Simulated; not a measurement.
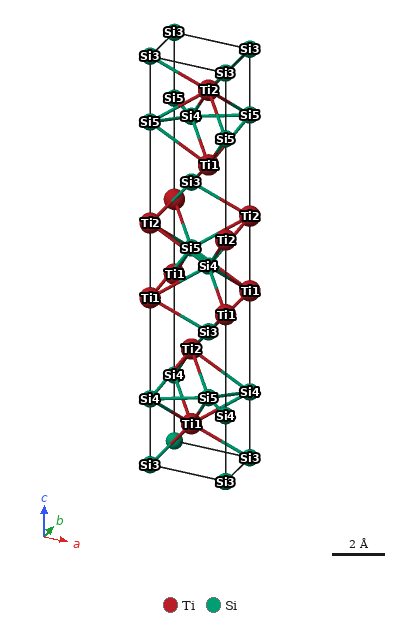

**Figure 1.** The input geometry (ball-and-stick view of the cell 3 times as large as that of the calculation, set on its symmetry axes, seen slightly off an axis; atoms are numbered from 1 in the order of the input).

## Run report: Ti$_{2}$Si$_{3}$, single-point calculation

The run: single-point calculation of Ti$_{2}$Si$_{3}$ (R-3m, 5 atoms in the cell). Method and program: DFT, PBE, plane waves, PAW, no spin polarisation.

The structure was made by swapping elements on the sites of another compound; it need not be a known phase. Figures and captions count atoms from 1; the log counts them from 0 in places.

The input
```yaml
crystal:
  lattice:
    - [2.0203019122, 1.1664218529, 5.4422415191]
    - [-2.0203019122, 1.1664218529, 5.4422415191]
    - [0.0, -2.3328437057, 5.4422415191]
  atoms:
    - { symbol: Ti, position: [0.4085422664, 0.4085422664, 0.4085422664] }
    - { symbol: Ti, position: [0.5914577336, 0.5914577336, 0.5914577336] }
    - { symbol: Si, position: [0.0, 0.0, 0.0] }
    - { symbol: Si, position: [0.1610679407, 0.1610679407, 0.1610679407] }
    - { symbol: Si, position: [0.8389320593, 0.8389320593, 0.8389320593] }
basis:
  ecutwfc: 420
kpoints:
  mp_grid: { grid: [4, 4, 4] }
hamiltonian:
  xc: pbe
scf:
  occupations: { method: gaussian, width: 0.1 }
output:
  forces: true
  eigenvalues: true
  stress: true
```

Command:
```bash
dft run input.yaml --threads 1 --pin off --max-ram 2560MiB --backend cpu --events-out ev --progress --plain --runs-dir out
```

What the program printed
```
basis.fft_grid_basis auto: the FFT boxes are laid along the combinations [[1, 0, -1], [0, 1, -1], [0, 0, 1]] of the cell's own vectors, 4.041, 4.041 and 5.921 Å long. The dense box has 30×30×40 points. Along the cell's own vectors, as sized, it would have 40×40×40, 1.78 times as many. Of the 12 symmetry operations that the crystal satisfies within crystal.symmetry.tolerance (time reversal apart; of a slab, those that keep its plane) the dense box along the cell's own vectors carries 12, and the one as laid loses 8 of those. basis.fft_grid_basis: typed keeps the cell's own vectors: state it where this run's energies or levels are differenced outside the engine with another run's, or held beside a run that keeps those vectors.
Engine: dft, x86_64-unknown-linux-gnu
Pseudopotentials: kind: paw
Pseudopotential: Ti, paw, valence charge 12, recommended cutoff 420 eV (normal), Ti.paw
Pseudopotential: Si, paw, valence charge 4, recommended cutoff 420 eV (normal), Si.paw
Functional definition: PBE
  parameter kappa = 0.804
  parameter beta = 0.06672455060314922
  exchange = pbe_x(kappa = kappa, mu = beta*pi^2/3)
  correlation = pbe_c(beta = beta)
Crystal: 5 atoms, lattice volume = 76.949 Å³
Basis set: ecut = 420 eV, 1507 PW (Γ), FFT grids on a1−a3, a2−a3, a3, exchange–correlation on 60×60×80 points (8 copies of the dense FFT grid, shifted against one another)
Bands: 23, of which v1, the nominal top of the filled ones, is band 18 counted from 1 (17 counted from 0)
Symmetry: 12 space group operations
Space group: R-3m (ITA 166), of the structure as read, at distance tolerance 4.3e-5 Å
k-points: 13 of 64
Non-local potential: Ti, projectors of the file, l = 0: 3, l = 1: 2, l = 2: 3, l = 3: 1
Non-local potential: Si, projectors of the file, l = 0: 2, l = 1: 2, l = 2: 2
PAW form: soft (Blöchl's): semilocal exchange-correlation on the pseudo side does not see the compensation charge
PAW one-centre angular grid: Ti, 590 points (default); XC on 64 Gauss nodes
PAW one-centre angular grid: Si, 110 points (default); XC on 64 Gauss nodes
Initial density: superposition of atomic densities (neutral atoms: chi_scale 0, normalization atom), corrected by the library's trained network
Initial wavefunctions: pseudopotential atomic-orbital guess
Functional: x = pbe(κ = 0.804, μ = 0.2195149727645171), c = pbe(β = 0.06672455060314922)
SCF iter   1: F=—  HF=-6908.244513 eV  |F-HF|=—  |Δ(HF+E_count)|=         —  Δρ=5.63e-3  dr2=1.80e-2  ethr=1.77e-3  ⟨swp⟩=5.4  Hψ=1441  notcnv=0
preconditioner: auto → Kerker (q_TF=auto, 2.404 Å⁻¹)  [metal: Δε(μ)=0.054 eV  Ē_g=5.586 eV  σ=0.100 eV  W_gap=0.29  n_scr=22 (ndim 8)  ℏωp=18.9 eV  f_vac=0.000  D(μ)=2.41/eV (n_scr^D=22)]
SCF iter   2: F=—  HF=-6908.241382 eV  |F-HF|=—  |Δ(HF+E_count)|=   3.13e-3  Δρ=2.94e-3  dr2=4.48e-3  ethr=5.01e-5  ⟨swp⟩=1.2  Hψ=406  notcnv=0
SCF iter   3: F=—  HF=-6908.240825 eV  |F-HF|=—  |Δ(HF+E_count)|=   5.57e-4  Δρ=6.26e-4  dr2=3.09e-4  ethr=1.25e-5  ⟨swp⟩=2.0  Hψ=403  notcnv=0
SCF iter   4: F=—  HF=-6908.240788 eV  |F-HF|=—  |Δ(HF+E_count)|=   3.64e-5  Δρ=1.38e-4  dr2=2.01e-5  ethr=8.60e-7  ⟨swp⟩=2.0  Hψ=413  notcnv=0
SCF iter   5: F=—  HF=-6908.240754 eV  |F-HF|=—  |Δ(HF+E_count)|=   3.47e-5  Δρ=5.26e-5  dr2=2.67e-6  ethr=5.60e-8  ⟨swp⟩=2.3  Hψ=421  notcnv=0
SCF iter   6: F=—  HF=-6908.240753 eV  |F-HF|=—  |Δ(HF+E_count)|=   1.14e-7  Δρ=1.10e-5  dr2=1.34e-7  ethr=7.43e-9  ⟨swp⟩=2.2  Hψ=389  notcnv=0
SCF iter   7: F=-6908.240753 eV  HF=-6908.240753 eV  |F-HF|=3.43e-9  |Δ(HF+E_count)|=   4.21e-9  Δρ=2.95e-6  dr2=6.89e-9  ethr=2.78e-10  ⟨swp⟩=4.9  Hψ=1110  notcnv=0
SCF 1 converged in 7 iterations: F = -6908.240753 eV  dr2 = 6.89e-9
  greatest PAW one-centre occupation: 0.999 electrons in one spin orbital (limit 2), on the Ti atom at site 1 (counted from 0), in its partial waves of l = 0
```

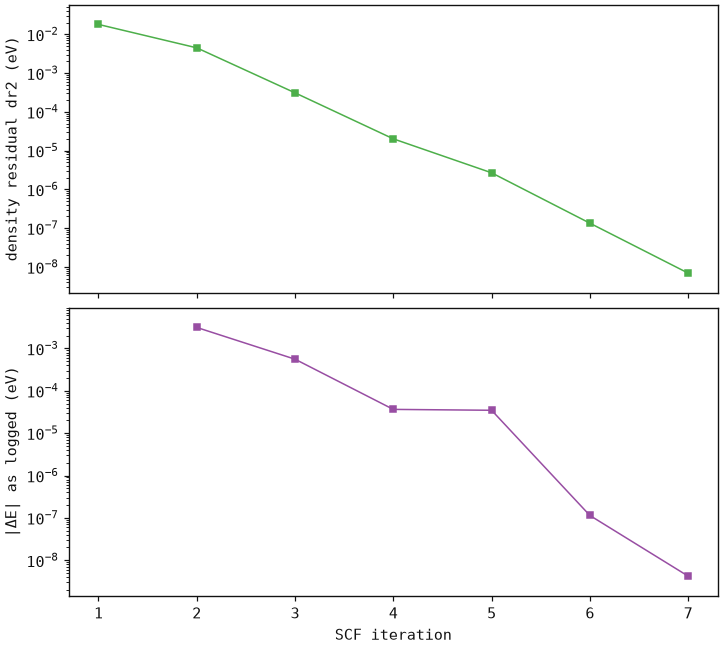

**Figure 2.** Convergence of the self-consistent field: density residual dr2 and size of the energy change against the SCF iteration. The residual falls at every step.

```
SCF converged after 7 iterations
Free energy (F): -6908.240753 eV
Harris-Foulkes:  -6908.240753 eV  (|F-HF|=3.43e-9)
Internal energy: -6908.229081 eV  (E = F + TS)
E sigma→0 (E₀):  -6908.234917 eV
Entropy (-TS):   -0.011673 eV (-2.335 meV/atom)
Fermi energy:    12.128042 eV
--- Per-component energies (eV) ---
  E_band       = -284.175271
  E_kinetic    = 673.324878
  E_local      = -2037.011556  (includes V_loc(G=0)·N_el)
  E_nonlocal   = 94.168256
  E_hartree    = 862.470181
  E_xc         = -364.760043
  E_vxc        = -389.926584  (∫ρ·V_xc dr)
  E_paw        = -3633.823056  (= ΣΔE_a)
  E_vpaw       = -349.667219  (= ΣTr[D̂ρ^β])
  E_aug_tail   = 0.000251  (compensation charges beyond the density's cutoff)
  E_ewald      = -2502.597992
  E_smearing   = -0.011673  (= −TS)
  E_closure    = -0.000000  (closes the sum)
  Σ components = -6908.240753   (vs F -6908.240753, Δ=0.00e0)
--- Forces (eV/Å), atoms counted from 1 ---
  atom   1  Ti     0.00000000     0.00000000     0.00881093
  atom   2  Ti    -0.00000000    -0.00000000    -0.00881093
  atom   3  Si     0.00000000     0.00000000     0.00000000
  atom   4  Si    -0.00000000     0.00000000     0.09452686
  atom   5  Si     0.00000000    -0.00000000    -0.09452686
  max |Σ_I F_I| component: 1.85e-17 eV/Å
--- Stress (GPa, compression-positive) ---
       -0.797228       0.000000       0.000000
        0.000000      -0.797228       0.000000
        0.000000       0.000000       0.771940
  P = ⅓ Tr σ = -0.2742 GPa (-2.742 kbar)
--- Band table (eV; the first three rows and the last of 13) ---
  k-point 0: bands = ["-45.0406", "-45.0157", "-21.4261", "-21.3105", "-21.3105", "-21.3094", "-21.3094", "-21.2158", "-0.6440", "4.5088", "5.4317", "8.2707", "8.2707", "9.8241", "9.8241", "10.5251", "10.5251", "11.0802", "11.4793", "12.4488", "12.4488", "14.1765", "14.1765"]
  k-point 1: bands = ["-45.0385", "-45.0166", "-21.4164", "-21.3362", "-21.3165", "-21.3091", "-21.3073", "-21.2219", "0.0614", "4.4332", "5.2861", "6.6672", "7.6520", "8.9621", "9.8979", "10.1116", "11.4609", "11.6330", "12.4151", "12.4348", "13.7813", "13.8422", "13.9929"]
  k-point 2: bands = ["-45.0363", "-45.0177", "-21.4067", "-21.3573", "-21.3207", "-21.3105", "-21.3082", "-21.2297", "1.4651", "3.0051", "4.6057", "7.1937", "7.2647", "9.3962", "9.6913", "9.9991", "10.2431", "12.3908", "12.6015", "12.8973", "12.9253", "13.2387", "13.9691"]
  k-point 12: bands = ["-45.0314", "-45.0249", "-21.3664", "-21.3286", "-21.3286", "-21.2913", "-21.2913", "-21.2769", "-0.2487", "2.4051", "7.9285", "7.9285", "9.2206", "10.1754", "10.1754", "10.1928", "10.9361", "11.6918", "11.6918", "11.7579", "11.7579", "13.2642", "14.0240"]
```

Summary

| quantity | value |
| --- | --- |
| outcome | converged |
| space group (tolerance 0.01 Å) | R-3m (166) |
| electrons treated | 36 |
| free energy | −6908.2408 eV |
| Fermi energy | 12.128 eV |
| gap on the k-point mesh | none (metallic) |
| pressure | −0.27 GPa |
| largest force (length of the vector) | 0.095 eV/Å |
| hardware | 1 thread of Intel Xeon (Granite Rapids), 192 GiB of memory available, shared host |
| wall time | 0.88 s |
| peak memory | 0.36 GiB |

Notes

Settings chosen away from the usual ones: kpoints.mp_grid.grid set to [4, 4, 4] (from [12, 12, 12]). These settings are looser than, or depart from, a standard set-up, so the numbers are not reference values for this system.
